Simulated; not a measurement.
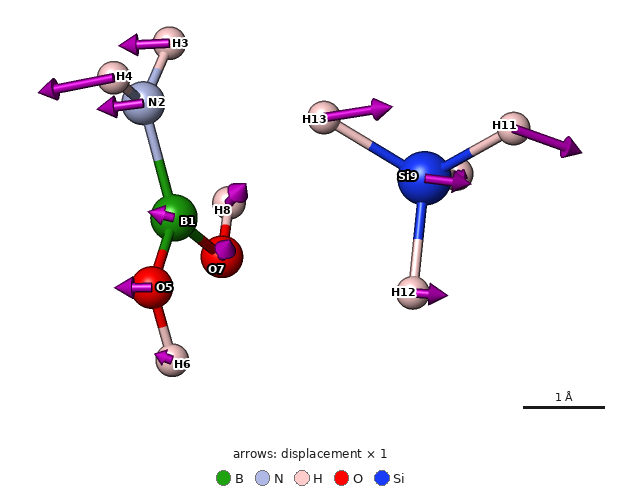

This is a relaxation of BSiNH8O2. The starting structure is drawn; purple arrows show the displacements, at their true length. The two geometries are superimposed by the best rigid fit.

The picture is a ball-and-stick view, seen face on.

The run was meant to prepare an end point of a later path (reaction) calculation, from a guessed geometry; whether the relaxed structure still is that end point isn't judged here.

Computed with RKS PBE0/6-31G*.

Input file:
```yaml
crystal:
  periodic: [false, false, false]
  atoms:
    - { symbol: B, position_ang: [0.193075, -0.43054, 0.292876] }
    - { symbol: "N", position_ang: [-0.006941, -0.897848, 1.684552] }
    - { symbol: H, position_ang: [-0.86669, -0.78888, 2.195684] }
    - { symbol: H, position_ang: [0.793522, -1.086794, 2.267724] }
    - { symbol: O, position_ang: [1.469725, -0.385317, -0.188525] }
    - { symbol: H, position_ang: [1.478602, -0.10486, -1.111789] }
    - { symbol: O, position_ang: [-0.848996, -0.06329, -0.529176] }
    - { symbol: H, position_ang: [-1.711874, -0.19679, -0.122579] }
    - { symbol: Si, position_ang: [-0.42799, 2.604382, 0.915503] }
    - { symbol: H, position_ang: [-1.85894, 2.664167, 0.4993] }
    - { symbol: H, position_ang: [-0.161745, 3.793728, 1.779006] }
    - { symbol: H, position_ang: [0.439855, 2.693614, -0.289019] }
    - { symbol: H, position_ang: [-0.160402, 1.372826, 1.676943] }
basis:
  gaussian: { orbitals: "6-31G*" }
hamiltonian:
  xc: pbe0
relax:
  f_tol: 0.03
  max_steps: 50
```

Run as
```bash
dft run input.yaml --threads 2 --pin off --max-ram 3072MiB --backend cpu --events-out ev --progress --plain --runs-dir out
```

**Describe the change and its energy.**

The atom that moves furthest after the best rigid fit is H4 (1.03 Å). By element the largest moves are H 1.03 Å, N 0.61 Å, Si 0.59 Å, O 0.48 Å, B 0.34 Å. Near-neighbour distances that change, for instance: B1–N2 1.482 → 1.414 Å, Si9–H13 1.472 → 1.488 Å, B1–O7 1.377 → 1.386 Å, B1–O5 1.365 → 1.372 Å. After 16 geometry steps the energy has fallen by 27.3 kJ/mol. The largest force component goes from 1.9 to 0.029 eV/Å. Cost: 18 s on 2 threads of AMD EPYC 9R45 96-Core Processor (Zen 5), on a shared host, peak memory 0.22 GiB.

Limits of the set-up: the start holds two separate molecules, 2.3 Å apart at their closest, whose relative position is a soft coordinate and is computed without a dispersion correction.
